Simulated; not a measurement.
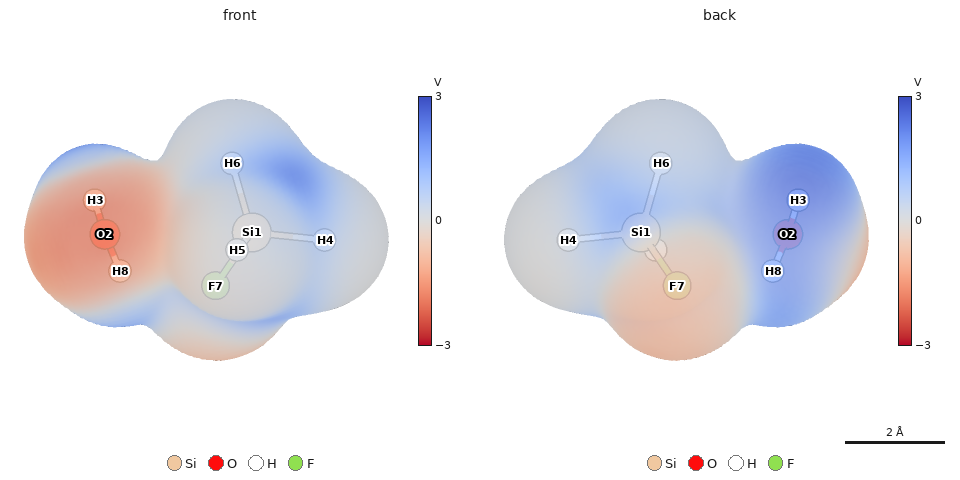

The picture shows: FH3Si···H2O. The electrostatic potential painted on the density surface at 0.002 e/bohr³, seen from the front and from behind; red is negative and blue positive.

Theory: RKS BLYP-D4/def2-SVP.

Input file:

```
crystal:
  periodic: [false, false, false]
  atoms:
    - { symbol: Si, position_ang: [0.375619, -0.212538, -0.395217] }
    - { symbol: O, position_ang: [-0.548192, -0.130438, 2.333574] }
    - { symbol: H, position_ang: [-1.151714, -0.893875, 2.450179] }
    - { symbol: H, position_ang: [1.025059, -0.313604, -1.747715] }
    - { symbol: H, position_ang: [0.272376, 1.226203, -0.016898] }
    - { symbol: H, position_ang: [-0.950137, -0.900368, -0.468449] }
    - { symbol: F, position_ang: [1.371728, -1.008771, 0.611828] }
    - { symbol: H, position_ang: [0.346162, -0.55221, 2.409598] }
basis:
  gaussian: { orbitals: def2-SVP }
hamiltonian:
  xc: blyp
  dispersion: d4
relax:
  f_tol: 0.03
  max_steps: 50
output:
  orbitals: {}
```

Launched as:

```sh
dft run input.yaml --threads 1 --pin off --max-ram 2048MiB --backend cpu --events-out ev --progress --plain --runs-dir out
```

The fields are those of the run's last geometry, not of the input's.

Where is the surface potential most negative and most positive?

The most negative region (about −1.6 V) lies over O2, the most positive (about +2.1 V) over H3. O2 is a likely acceptor of a hydrogen bond.

Cost: the BLYP-D4/def2-SVP relaxation behind this (8 atoms in its input) took 13 s of wall time on one thread of Arm Neoverse V2, with a peak memory of 0.13 GiB. The host was shared with other jobs. The program was a development build.
